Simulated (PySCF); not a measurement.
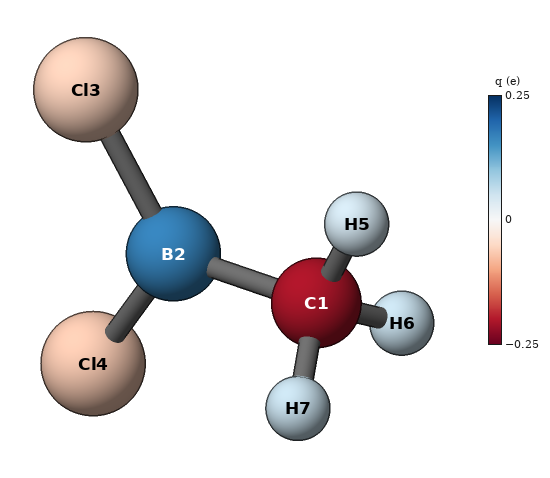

Atoms are coloured by their Hirshfeld charges. The computed structure is the end point of a PBE0-D3(BJ)/def2-SVP optimisation. No frequency run is at hand to confirm it as a minimum. Level of theory: PBE0/def2-SVP, gas phase (PySCF 2.14.0).

Q: Which atom carries the highest charge (most positive or least negative)?

A: B2 (0.17 e).

Q: And the lowest?

A: C1 (−0.20 e).

List the Hirshfeld charges.

| atom | value (e) |
| --- | --- |
| C1 | −0.20 |
| B2 | 0.17 |
| Cl3 | −0.06 |
| Cl4 | −0.06 |
| H5 | 0.05 |
| H6 | 0.06 |
| H7 | 0.06 |

Timing: the PBE0/def2-SVP NMR shielding run behind this (7 atoms in its input) needed 4.2 s of wall time on one thread of Arm Neoverse V1, with a peak memory of 0.4 GiB. The host was shared with other jobs.
